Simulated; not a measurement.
# Na on Pd(111): the work function

The potential energy of an electron, averaged over planes parallel to the surface, for a clean slab of Pd(111) and one with Na on its upper face (PBE). Zero is each slab's Fermi level.

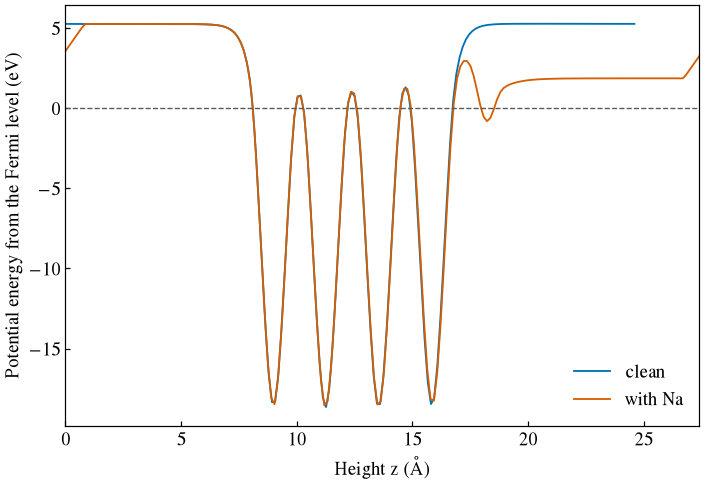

There is one Na atom to 26.2 Å² of surface. Na lowers the work function of the covered face from 5.27 to 1.86 eV; the bare lower face of the same slab stays at 5.25 eV. A drop means that the layer carries a dipole with its positive end outwards, of 0.49 e Å for each adsorbate. The slopes at the cell's edges are the counter-step of the dipole correction.

Unless a measurement is named, the values are calculated.

Run times and hardware (PBE, cutoff 420 eV), all on 4 threads of Arm Neoverse V1, shared host:

| run | formula | atoms | k-mesh | wall time |
| --- | --- | --- | --- | --- |
| relaxation of atoms | Pd | 4 | 12×12×1 | 12 s |
| relaxation of atoms and DOS | NaPd16 | 17 | 6×6×1 | 2.6 min |
